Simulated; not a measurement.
# A two-dimensional sheet of AlN of the honeycomb type: a line through a two-coordinate scan

One line of a two-coordinate grid on a two-dimensional sheet of AlN of the honeycomb type (2 atoms in the cell): buckling: height of Al1 above N2 is varied, at lattice constant a of the sheet (both vectors scaled alike) = 3.06 Å.

Computed with an electronic-structure code (DFT r2SCAN, scalar-relativistic, plane waves, PAW, unless a step's input says otherwise).

29 further runs of the same task are left out: 29 set aside as unsound or not needed.

## 1. Starting point

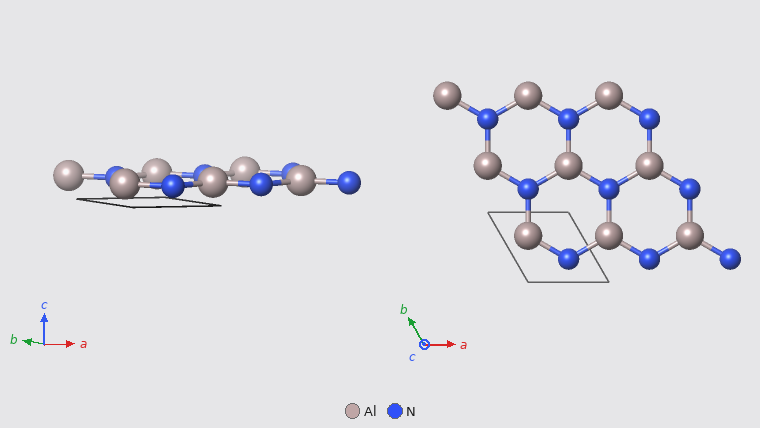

The starting structure, seen from the side (left, normal up) and from above (right) (aluminium light grey, nitrogen blue; 3×3 surface cells (two deep in side views), with atoms on the cell's edges repeated; the outline under the slab is one cell, and the vacuum is left out).

Coordinates:

```
Al N
1.0
     3.06000    0.00000    0.00000
    -1.53000    2.65004    0.00000
     0.00000    0.00000   28.00000
Al N
1 1
Direct
  0.33333 0.66667 0.50000
  0.66667 0.33333 0.50000
```

This is the geometry of the first run shown, built on a cell relaxed beforehand with the same method.

## 2. What is varied

Atoms count from 1 in the order of the input.

The lattice constant and the buckling of a sheet are varied, nothing relaxed.

- lattice constant a of the sheet (both vectors scaled alike): 8 values from 2.91 to 3.26 Å
- buckling: height of Al1 above N2: 8 values from 0.000 to 1.000 Å

Nothing else is relaxed. Points are written as (first, second).

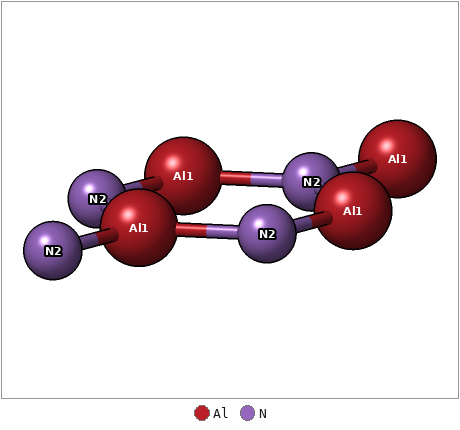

The geometry at (3.06 Å, 0.000 Å).

## 3. The run at (3.06 Å, 0.000 Å)

The sheet is isolated along c: the input cuts the Coulomb interaction between periodic copies.

Input file input.yaml:

```yaml
crystal:
  lattice:
    - [3.06, 0.0, 0.0]
    - [-1.53, 2.6500377356, 0.0]
    - [0.0, 0.0, 28.0]
  atoms:
    - { symbol: Al, position: [0.3333333333, 0.6666666667, 0.5] }
    - { symbol: "N", position: [0.6666666667, 0.3333333333, 0.5] }
  periodic: [true, true, false]
basis:
  ecutwfc: 500
kpoints:
  mp_grid: { grid: [9, 9, 1] }
hamiltonian:
  xc: r2scan
scf:
  occupations: { method: gaussian, width: 0.02 }
output:
  forces: true
  stress: true
  eigenvalues: true
```

On the command line:

```console
> dft run input.yaml --threads 4 --pin off --max-ram 12288MiB --backend cpu --events-out ev --progress --plain --runs-dir out
```

Output:

```text
Warning: RAYON_NUM_THREADS=4 ignored (pool sized by the plan → 4); use --threads N
Engine: dft, x86_64-unknown-linux-gnu
Pseudopotentials: kind: paw
Pseudopotential: Al, paw, valence charge 3, recommended cutoff 500 eV (meta_gga), Al.paw
Pseudopotential: N, paw, valence charge 5, recommended cutoff 500 eV (meta_gga), N.paw
Functional definition: r2SCAN
  parameter k0 = 0.174
  parameter k1 = 0.065
  parameter a1 = 4.9479
  exchange = r2scan_x(k0 = k0, k1 = k1, a1 = a1)
  correlation = r2scan_c
Crystal: 2 atoms, lattice volume = 227.055 Å³
Basis set: ecut = 500 eV, 5839 PW (Γ), exchange–correlation on 96×96×864 points (64 copies of the dense FFT grid, shifted against one another)
Bands: 8, of which v1, the nominal top of the filled ones, is band 4 counted from 1 (3 counted from 0)
Symmetry: 12 space group operations
Space group: P-6m2 (ITA 187), of the structure as read, at distance tolerance 6.1e-5 Å
k-points: 12 of 81 (time reversal used)
Non-local potential: Al, projectors of the file, l = 0: 2, l = 1: 2, l = 2: 1
Non-local potential: N, projectors of the file, l = 0: 2, l = 1: 2, l = 2: 1
PAW form: soft (Blöchl's): semilocal exchange-correlation on the pseudo side does not see the compensation charge
PAW frozen core: Al, regenerated for the run's functional (the file was generated under x = pbe(κ = 0.804, μ = 0.2195149727645171), c = pbe(β = 0.06672455060314922))
PAW frozen core: N, regenerated for the run's functional (the file was generated under x = pbe(κ = 0.804, μ = 0.2195149727645171), c = pbe(β = 0.06672455060314922))
PAW one-centre angular grid: Al, 302 points (default); XC on 160 Gauss nodes
PAW one-centre angular grid: N, 302 points (default); XC on 160 Gauss nodes
Initial density: superposition of atomic densities (neutral atoms: chi_scale 0, normalization atom), corrected by the library's trained network
Initial wavefunctions: pseudopotential atomic-orbital guess
Functional: x = r2scan, c = r2scan; τ floored in thin density (d = 2e-4 eV/Å³)
SCF iter   1: F=—  HF=-927.228106 eV  |F-HF|=—  |Δ(HF+E_count)|=         —  Δρ=2.19e-3  dr2=1.35e-2  dr2_τ=1.71e-1  ethr=1.77e-3  ⟨swp⟩=9.2  Hψ=1063  notcnv=0
preconditioner: auto → none  [insulator: Δε(μ)=3.627 eV  Ē_g=12.432 eV  σ=0.020 eV  W_gap=1.00  n_scr=12 (ndim 8)  ℏωp=7.0 eV  f_vac=0.812  D(μ)=0.00/eV (n_scr^D=0)  ε∞_Penn≈1.3]
SCF iter   2: F=—  HF=-927.278057 eV  |F-HF|=—  |Δ(HF+E_count)|=   5.00e-2  Δρ=1.63e-3  dr2=2.94e-3  dr2_τ=5.01e-4  ethr=1.69e-4  ⟨swp⟩=3.9  Hψ=355  notcnv=0
SCF iter   3: F=—  HF=-927.278418 eV  |F-HF|=—  |Δ(HF+E_count)|=   3.61e-4  Δρ=5.96e-4  dr2=7.15e-4  dr2_τ=9.42e-5  ethr=3.67e-5  ⟨swp⟩=3.8  Hψ=245  notcnv=0
SCF iter   4: F=—  HF=-927.278792 eV  |F-HF|=—  |Δ(HF+E_count)|=   3.74e-4  Δρ=1.16e-4  dr2=3.18e-5  dr2_τ=1.31e-6  ethr=8.94e-6  ⟨swp⟩=4.7  Hψ=270  notcnv=0
SCF iter   5: F=—  HF=-927.278790 eV  |F-HF|=—  |Δ(HF+E_count)|=   2.81e-6  Δρ=2.70e-5  dr2=1.41e-6  dr2_τ=6.33e-8  ethr=3.98e-7  ⟨swp⟩=3.6  Hψ=213  notcnv=0
SCF iter   6: F=—  HF=-927.278792 eV  |F-HF|=—  |Δ(HF+E_count)|=   1.93e-6  Δρ=1.49e-5  dr2=4.51e-7  dr2_τ=4.76e-8  ethr=1.76e-8  ⟨swp⟩=3.1  Hψ=212  notcnv=0
SCF iter   7: F=-927.278791 eV  HF=-927.278791 eV  |F-HF|=7.56e-8  |Δ(HF+E_count)|=   1.05e-7  Δρ=6.84e-6  dr2=9.64e-8  dr2_τ=2.78e-9  ethr=1.25e-9  ⟨swp⟩=7.0  Hψ=668  notcnv=0
SCF 1 converged in 7 iterations: F = -927.278791 eV  dr2 = 9.64e-8
SCF converged after 7 iterations
Free energy (F): -927.278791 eV
Harris-Foulkes:  -927.278791 eV  (|F-HF|=7.56e-8)
Internal energy: -927.278791 eV  (E = F + TS)
E sigma→0 (E₀):  -927.278791 eV
Fermi energy:    -3.770323 eV
--- Per-component energies (eV) ---
  E_band       = -84.076084
  E_kinetic    = 159.121291
  E_local      = -4825.570775  (includes V_loc(G=0)·N_el)
  E_nonlocal   = 55.466689
  E_hartree    = 2330.995556
  E_xc         = -97.598743
  E_vxc        = -117.792995  (∫ρ·V_xc dr)
  E_paw        = -602.907619  (= ΣΔE_a)
  E_vpaw       = -23.970793  (= ΣTr[D̂ρ^β])
  E_aug_tail   = 0.000019  (compensation charges beyond the density's cutoff)
  E_vtau       = 6.686135  (kinetic-family band-sum trace: ∫τ·v_τ [+ j·A + Jᵃ·Aᵃ] dr)
  E_ewald      = 2053.304464
  E_core_change = -0.089673  (= ΣΔE_core)
  E_smearing   = -0.000000  (= −TS)
  E_closure    = 0.000000  (closes the sum)
  Σ components = -927.278791   (vs F -927.278791, Δ=0.00e0)
--- Forces (eV/Å), atoms counted from 1 ---
  atom   1  Al     0.00000000    -0.00000000    -0.00000000
  atom   2  N      0.00000000     0.00000000     0.00000000
  max |Σ_I F_I| component: 3.70e-17 eV/Å
--- 2D stress c σ (N/m, compression-positive) ---
        3.455079       0.000000       0.000000
        0.000000       3.455079       0.000000
        0.000000       0.000000       0.000000
  P = ½ c Tr σ = 3.4551 N/m
--- Band table (eV; the first three rows and the last of 12) ---
  k-point 0: bands = ["-20.1835", "-7.9769", "-6.2060", "-6.2060", "-1.9789 (-1.9789°)", "-0.1526 (-0.1600°)", "0.2473", "0.5180"]
  k-point 1: bands = ["-20.0419", "-7.7957", "-6.8451", "-6.3041", "-1.5657 (-1.5657°)", "0.0736 (0.0684°)", "0.5226", "0.7617"]
  k-point 2: bands = ["-19.6538", "-8.1890", "-7.2843", "-6.5388", "-0.6301 (-0.6301°)", "0.6672 (0.6661°)", "1.3263", "1.4733"]
  k-point 11: bands = ["-18.4927", "-9.3199", "-9.2966", "-5.5618", "1.4524", "3.5310", "3.7238", "4.7178"]
  ° read free of the cell's end (the report's vacuum.weakly_bound_levels)
```

Run time: 2 s. Hardware: 4 threads of Intel Xeon 6975P-C (Granite Rapids), shared host; peak memory 0.89 GiB.

From the log: gap on the mesh 3.58 eV; ionisation potential 5.56 eV; electron affinity 1.98 eV.

## 4. Grid point (3.06 Å, 0.143 Å)

Edit input.yaml of step 3 so:

```diff
@@ -6,4 +6,4 @@
   atoms:
-    - { symbol: Al, position: [0.3333333333, 0.6666666667, 0.5] }
-    - { symbol: "N", position: [0.6666666667, 0.3333333333, 0.5] }
+    - { symbol: Al, position: [0.3333333333, 0.6666666667, 0.5025535714] }
+    - { symbol: "N", position: [0.6666666667, 0.3333333333, 0.4974464286] }
   periodic: [true, true, false]
```

On the command line:

```console
> dft run input.yaml --threads 4 --pin off --max-ram 12288MiB --backend cpu --events-out ev --progress --plain --runs-dir out
```

Output:

```text
[... 35 lines left out ...]
SCF 1 converged in 7 iterations: F = -927.215453 eV  dr2 = 5.73e-9
SCF converged after 7 iterations
Free energy (F): -927.215453 eV
Harris-Foulkes:  -927.215453 eV  (|F-HF|=2.73e-8)
Internal energy: -927.215453 eV  (E = F + TS)
E sigma→0 (E₀):  -927.215453 eV
Fermi energy:    -3.936144 eV
--- Per-component energies (eV) ---
  E_band       = -84.231569
  E_kinetic    = 158.713485
  E_local      = -4821.442655  (includes V_loc(G=0)·N_el)
  E_nonlocal   = 55.441317
  E_hartree    = 2328.948041
  E_xc         = -97.482779
  E_vxc        = -117.644645  (∫ρ·V_xc dr)
  E_paw        = -602.829509  (= ΣΔE_a)
  E_vpaw       = -23.881171  (= ΣTr[D̂ρ^β])
  E_aug_tail   = 0.000018  (compensation charges beyond the density's cutoff)
  E_vtau       = 6.686585  (kinetic-family band-sum trace: ∫τ·v_τ [+ j·A + Jᵃ·Aᵃ] dr)
  E_ewald      = 2051.526300
  E_core_change = -0.089673  (= ΣΔE_core)
  E_smearing   = -0.000000  (= −TS)
  E_closure    = 0.000000  (closes the sum)
  Σ components = -927.215453   (vs F -927.215453, Δ=0.00e0)
--- Forces (eV/Å), atoms counted from 1 ---
  atom   1  Al    -0.00000000    -0.00000000    -0.88514137
  atom   2  N      0.00000000     0.00000000     0.88521241
  max |Σ_I F_I| component: 7.10e-5 eV/Å
--- 2D stress c σ (N/m, compression-positive) ---
        3.153592       0.000000       0.000000
        0.000000       3.153592       0.000000
        0.000000       0.000000       0.000000
  P = ½ c Tr σ = 3.1536 N/m
--- Band table (eV; the first three rows and the last of 12) ---
  k-point 0: bands = ["-20.2053", "-8.0560", "-6.1938", "-6.1938", "-2.2752 (-2.2752°)", "-0.4177", "0.1248", "0.6663"]
  k-point 1: bands = ["-20.0639", "-7.8767", "-6.8337", "-6.2933", "-1.9001 (-1.9001°)", "-0.1365", "0.3892", "0.9160"]
  k-point 2: bands = ["-19.6762", "-8.2016", "-7.3399", "-6.5314", "-1.0740 (-1.0740°)", "0.6718", "1.0987", "1.6133"]
  k-point 11: bands = ["-18.5169", "-9.3277", "-9.3012", "-5.5972", "1.0836", "2.9583", "4.0473", "5.2244"]
  ° read free of the cell's end (the report's vacuum.weakly_bound_levels)
```

Run time: 2.3 s. Hardware: 4 threads of Intel Xeon 6975P-C (Granite Rapids), shared host; peak memory 0.9 GiB.

Read from this run: gap on the mesh 3.32 eV; ionisation potential 5.00 eV (top face), 6.19 eV (bottom face); electron affinity 1.68 eV (top face), 2.87 eV (bottom face).

## 5. Point (3.06 Å, 0.286 Å)

Edit input.yaml of step 4 so:

```diff
@@ -6,4 +6,4 @@
   atoms:
-    - { symbol: Al, position: [0.3333333333, 0.6666666667, 0.5025535714] }
-    - { symbol: "N", position: [0.6666666667, 0.3333333333, 0.4974464286] }
+    - { symbol: Al, position: [0.3333333333, 0.6666666667, 0.5051071429] }
+    - { symbol: "N", position: [0.6666666667, 0.3333333333, 0.4948928571] }
   periodic: [true, true, false]
```

On the command line:

```console
> dft run input.yaml --threads 4 --pin off --max-ram 12288MiB --backend cpu --events-out ev --progress --plain --runs-dir out
```

Output:

```text
[... 36 lines left out ...]
SCF 1 converged in 8 iterations: F = -927.025714 eV  dr2 = 1.49e-9
SCF converged after 8 iterations
Free energy (F): -927.025714 eV
Harris-Foulkes:  -927.025714 eV  (|F-HF|=1.47e-10)
Internal energy: -927.025714 eV  (E = F + TS)
E sigma→0 (E₀):  -927.025714 eV
Fermi energy:    -4.291723 eV
--- Per-component energies (eV) ---
  E_band       = -84.603598
  E_kinetic    = 157.554633
  E_local      = -4809.366370  (includes V_loc(G=0)·N_el)
  E_nonlocal   = 55.370570
  E_hartree    = 2322.997104
  E_xc         = -97.147814
  E_vxc        = -117.217480  (∫ρ·V_xc dr)
  E_paw        = -602.608804  (= ΣΔE_a)
  E_vpaw       = -23.627523  (= ΣTr[D̂ρ^β])
  E_aug_tail   = 0.000018  (compensation charges beyond the density's cutoff)
  E_vtau       = 6.689003  (kinetic-family band-sum trace: ∫τ·v_τ [+ j·A + Jᵃ·Aᵃ] dr)
  E_ewald      = 2046.264621
  E_core_change = -0.089673  (= ΣΔE_core)
  E_smearing   = -0.000000  (= −TS)
  E_closure    = -0.000000  (closes the sum)
  Σ components = -927.025714   (vs F -927.025714, Δ=0.00e0)
--- Forces (eV/Å), atoms counted from 1 ---
  atom   1  Al    -0.00000000    -0.00000000    -1.76989779
  atom   2  N      0.00000000     0.00000000     1.76991606
  max |Σ_I F_I| component: 1.83e-5 eV/Å
--- 2D stress c σ (N/m, compression-positive) ---
        2.310608       0.000000       0.000000
        0.000000       2.310608       0.000000
        0.000000       0.000000       0.000000
  P = ½ c Tr σ = 2.3106 N/m
--- Band table (eV; the first three rows and the last of 12) ---
  k-point 0: bands = ["-20.2552", "-8.2822", "-6.1474", "-6.1474", "-2.8866 (-2.8866°)", "-0.9110", "-0.2345", "0.7628"]
  k-point 1: bands = ["-20.1142", "-8.1057", "-6.7917", "-6.2510", "-2.5559 (-2.5559°)", "-0.6335", "0.0596", "1.0369"]
  k-point 2: bands = ["-19.7278", "-8.2421", "-7.4825", "-6.4985", "-1.8421 (-1.8421°)", "0.1650", "0.8770", "1.7567"]
  k-point 11: bands = ["-18.5733", "-9.3400", "-9.3025", "-5.6970", "0.3322", "2.0347", "4.5610", "4.6789"]
  ° read free of the cell's end (the report's vacuum.weakly_bound_levels)
```

Wall time 1.8 s (4 threads of Intel Xeon 6975P-C (Granite Rapids), shared host); peak memory 0.91 GiB.

From the log: gap on the mesh 2.81 eV; ionisation potential 4.58 eV (top face), 6.81 eV (bottom face); electron affinity 1.77 eV (top face), 4.00 eV (bottom face).

## 6. Grid point (3.06 Å, 0.429 Å)

Edit input.yaml of step 5 so:

```diff
@@ -6,4 +6,4 @@
   atoms:
-    - { symbol: Al, position: [0.3333333333, 0.6666666667, 0.5051071429] }
-    - { symbol: "N", position: [0.6666666667, 0.3333333333, 0.4948928571] }
+    - { symbol: Al, position: [0.3333333333, 0.6666666667, 0.5076607143] }
+    - { symbol: "N", position: [0.6666666667, 0.3333333333, 0.4923392857] }
   periodic: [true, true, false]
```

On the command line:

```console
> dft run input.yaml --threads 4 --pin off --max-ram 12288MiB --backend cpu --events-out ev --progress --plain --runs-dir out
```

Output:

```text
[... 38 lines left out ...]
SCF 1 converged in 10 iterations: F = -926.707838 eV  dr2 = 5.27e-9
SCF converged after 10 iterations
Free energy (F): -926.707838 eV
Harris-Foulkes:  -926.707838 eV  (|F-HF|=4.29e-9)
Internal energy: -926.707838 eV  (E = F + TS)
E sigma→0 (E₀):  -926.707838 eV
Fermi energy:    -4.681913 eV
--- Per-component energies (eV) ---
  E_band       = -84.920842
  E_kinetic    = 155.794888
  E_local      = -4790.124400  (includes V_loc(G=0)·N_el)
  E_nonlocal   = 55.260339
  E_hartree    = 2313.626577
  E_xc         = -96.624649
  E_vxc        = -116.548430  (∫ρ·V_xc dr)
  E_paw        = -602.277954  (= ΣΔE_a)
  E_vpaw       = -23.247393  (= ΣTr[D̂ρ^β])
  E_aug_tail   = 0.000017  (compensation charges beyond the density's cutoff)
  E_vtau       = 6.692204  (kinetic-family band-sum trace: ∫τ·v_τ [+ j·A + Jᵃ·Aᵃ] dr)
  E_ewald      = 2037.727016
  E_core_change = -0.089673  (= ΣΔE_core)
  E_smearing   = -0.000000  (= −TS)
  E_closure    = 0.000000  (closes the sum)
  Σ components = -926.707838   (vs F -926.707838, Δ=0.00e0)
--- Forces (eV/Å), atoms counted from 1 ---
  atom   1  Al    -0.00000000    -0.00000000    -2.68538282
  atom   2  N      0.00000000     0.00000000     2.68532063
  max |Σ_I F_I| component: 6.22e-5 eV/Å
--- 2D stress c σ (N/m, compression-positive) ---
        1.106312       0.000000       0.000000
        0.000000       1.106312       0.000000
        0.000000       0.000000       0.000000
  P = ½ c Tr σ = 1.1063 N/m
--- Band table (eV; the first three rows and the last of 12) ---
  k-point 0: bands = ["-20.2901", "-8.6204", "-6.0389", "-6.0389", "-3.5240 (-3.5240°)", "-1.3406", "-0.6485", "0.5070"]
  k-point 1: bands = ["-20.1497", "-8.4439", "-6.6940", "-6.1486", "-3.2244 (-3.2244°)", "-1.0672", "-0.3639", "0.8084"]
  k-point 2: bands = ["-19.7650", "-8.3364", "-7.6224", "-6.4097", "-2.5951", "-0.2780", "0.4307", "1.6307"]
  k-point 11: bands = ["-18.6163", "-9.3246", "-9.2657", "-5.8400", "-0.4666", "1.1146", "3.6101", "5.2823"]
  ° read free of the cell's end (the report's vacuum.weakly_bound_levels)
```

Run time: 2.3 s. Hardware: 4 threads of Intel Xeon 6975P-C (Granite Rapids), shared host; peak memory 0.89 GiB.

Read from this run: gap on the mesh 2.32 eV; ionisation potential 4.31 eV (top face), 7.37 eV (bottom face); electron affinity 2.00 eV (top face), 5.05 eV (bottom face).

(Part 1 of 2 ends here.)
